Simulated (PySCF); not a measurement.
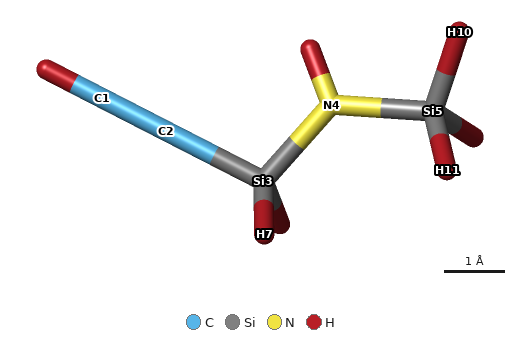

*The input geometry (stick view, seen on its broad side; atoms are numbered from 1 in the order of the input).*

Bond lengths as drawn: C–C 1.20 Å, C–H 1.05 Å, C–Si 1.85 Å, H–N 1.01 Å, H–Si 1.46 to 1.47 Å and N–Si 1.73 Å.

**NMR shielding calculation of C₂H₇NSi₂**

C₂H₇NSi₂, computed with GIAO PBE0/pcSseg-1 NMR shielding, non-relativistic, gas phase (PySCF 2.14.0).

The geometry comes from this level: GFN2-xTB. It belongs to a series of runs on one base structure; here: PBE0/pcSseg-1; grid level 4; damp 0.1. Figures and captions count atoms from 1; the log counts them from 0 in places.

**Log**
```
damping 0.10 in the first 6 cycles
final grid: 252888 points
cycle   1  E = -713.6228703565  dE =  3.077e-01  |g| = 5.191e-01  |ddm| = 3.193e+00
cycle   2  E = -713.6119652781  dE =  1.091e-02  |g| = 5.612e-01  |ddm| = 9.932e-01
cycle   3  E = -713.5694157656  dE =  4.255e-02  |g| = 7.340e-01  |ddm| = 1.008e+00
cycle   4  E = -713.4315226107  dE =  1.379e-01  |g| = 1.020e+00  |ddm| = 1.475e+00
cycle   5  E = -713.1229200709  dE =  3.086e-01  |g| = 1.557e+00  |ddm| = 1.931e+00
cycle   6  E = -709.1595179608  dE =  3.963e+00  |g| = 3.317e+00  |ddm| = 1.425e+01
cycle   7  E = -698.3879723863  dE =  1.077e+01  |g| = 6.756e+00  |ddm| = 1.530e+01
cycle   8  E = -712.1851590328  dE = -1.380e+01  |g| = 2.350e+00  |ddm| = 5.686e+00
cycle   9  E = -713.3356845756  dE = -1.151e+00  |g| = 1.096e+00  |ddm| = 2.614e+00
cycle  10  E = -713.5999198683  dE = -2.642e-01  |g| = 5.131e-01  |ddm| = 1.051e+00
cycle  11  E = -713.6727370452  dE = -7.282e-02  |g| = 2.211e-01  |ddm| = 5.301e-01
cycle  12  E = -713.6822541680  dE = -9.517e-03  |g| = 6.616e-02  |ddm| = 2.347e-01
cycle  13  E = -713.6835168937  dE = -1.263e-03  |g| = 8.803e-03  |ddm| = 6.681e-02
cycle  14  E = -713.6835389430  dE = -2.205e-05  |g| = 1.625e-03  |ddm| = 1.329e-02
cycle  15  E = -713.6835395072  dE = -5.642e-07  |g| = 6.453e-04  |ddm| = 2.140e-03
cycle  16  E = -713.6835396178  dE = -1.106e-07  |g| = 1.561e-04  |ddm| = 6.318e-04
cycle  17  E = -713.6835396239  dE = -6.090e-09  |g| = 1.749e-05  |ddm| = 1.570e-04
cycle  18  E = -713.6835396240  dE = -9.902e-11  |g| = 3.959e-06  |ddm| = 3.036e-05
converged SCF energy = -713.6835396240

GIAO shielding tensors (ppm)
atom      isotropic    diamagn.    paramagn.     s11        s22        s33       span
  0 C       84.172     260.407    -176.235     -1.486      3.485    250.519    252.005
  1 C       98.732     259.433    -160.701     -2.551      9.392    289.356    291.908
  2 Si     405.873     879.941    -474.068    362.663    399.208    455.747     93.084
  3 N      269.954     325.855     -55.902    237.378    271.704    300.779     63.402
  4 Si     406.514     879.091    -472.577    360.807    389.675    469.061    108.254
  5 H       29.796      32.962      -3.166     24.798     24.849     39.742     14.944
  6 H       26.662      28.782      -2.120     23.439     24.988     31.559      8.119
  7 H       26.608      28.618      -2.010     23.105     24.948     31.770      8.665
  8 H       31.965      33.998      -2.032     22.258     30.290     43.347     21.089
  9 H       26.988      28.501      -1.513     23.536     25.297     32.131      8.595
 10 H       27.017      28.766      -1.749     23.466     25.572     32.012      8.547
 11 H       26.929      28.471      -1.542     23.096     25.194     32.497      9.401
```

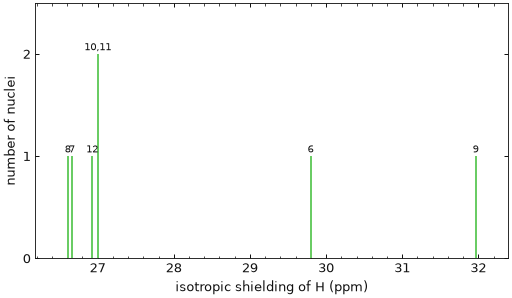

*Isotropic shieldings of the hydrogen nuclei in this fixed geometry, labelled by atom number; shielding grows to the right, so chemical shift grows to the left.*

The least shielded is H8 (26.6 ppm), the most shielded H9 (32.0 ppm).

This output came from the following input.

**The input**
```
{"job": {"kind": "nmr", "xc": "PBE0", "basis": "pcSseg-1", "pop": false, "scf": {"damp": 0.1}, "grid": 4}, "charge": 0, "multiplicity": 1}
C      3.009464    -0.824624     1.223404
C      2.101167    -0.638865     0.458775
Si     0.698961    -0.361427    -0.718542
N     -0.591031     0.263436     0.258650
Si    -2.177092     0.744139    -0.235850
H      3.805034    -0.984617     1.893874
H      1.061748     0.640905    -1.724680
H      0.337368    -1.642225    -1.343281
H     -0.459448     0.163037     1.251830
H     -2.783744     1.384428     0.930691
H     -2.025732     1.667638    -1.359885
H     -2.975497    -0.412511    -0.661014
```

The first line tells a small driver script what to run in PySCF; the rest is the geometry in Å.

Launch command:
```bash
OMP_NUM_THREADS=1 python <driver script> task.json out
```

**Key numbers**

```json
{"quantity": "outcome", "value": "converged"}
{"quantity": "total energy", "value": "−713.683540 hartree"}
{"quantity": "HOMO", "value": "−7.43 eV"}
{"quantity": "LUMO", "value": "−0.32 eV"}
{"quantity": "dipole moment", "value": "0.98 D"}
{"quantity": "isotropic shielding, C", "value": "84.2 to 98.7 ppm"}
{"quantity": "isotropic shielding, Si", "value": "405.9 to 406.5 ppm"}
{"quantity": "isotropic shielding, N", "value": "270.0 ppm"}
{"quantity": "isotropic shielding, H", "value": "26.6 to 32.0 ppm"}
{"quantity": "hardware", "value": "1 CPU thread, shared host"}
{"quantity": "wall time", "value": "31 s"}
{"quantity": "peak memory", "value": "0.7 GiB"}
```

Settings chosen away from the usual ones: PBE0/pcSseg-1; grid level 4; damp 0.1.

Hardware: one thread of Arm Neoverse V1. The machine was shared with other jobs.
